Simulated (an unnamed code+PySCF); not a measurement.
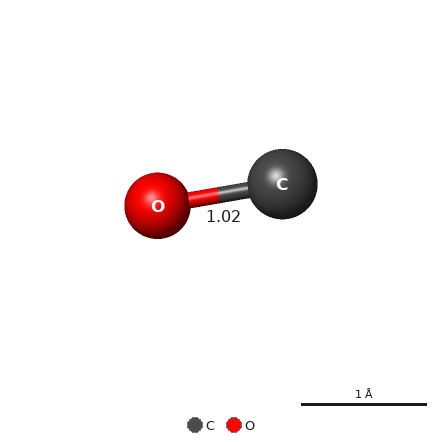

Charge 0, singlet. Geometry: a fixed input geometry, not necessarily a minimum. Basis: STO-3G. Computed at fixed atoms with the unnamed code. R, U and RO name restricted, unrestricted and restricted open-shell orbitals; core potentials come with def2 and Stuttgart sets past Kr, some runs use density fitting (about 1 meV), and each entry rests on the lowest determinant that the runs found.

```xyz
2
charge 0, multiplicity 1
C     0.0000    0.0000   -0.5802
O     0.0000    0.0000    0.4351
```

Give total energies (hartree) and correlation energies for R-FCI (2 frozen); R-PBE0; U-CCSD(T) (2 frozen); U-MP2 (2 frozen); U-PBE0.

| method | energy (Eh) | correlation (mEh) |
| --- | --- | --- |
| U-MP2 (2 frozen) | -111.2662 | -104.1 |
| U-CCSD(T) (2 frozen) | -111.2769 | -114.7 |
| R-FCI (2 frozen) | -111.2775 | – |
| R-PBE0 | -111.5771 | – |
| U-PBE0 | -111.5771 | – |
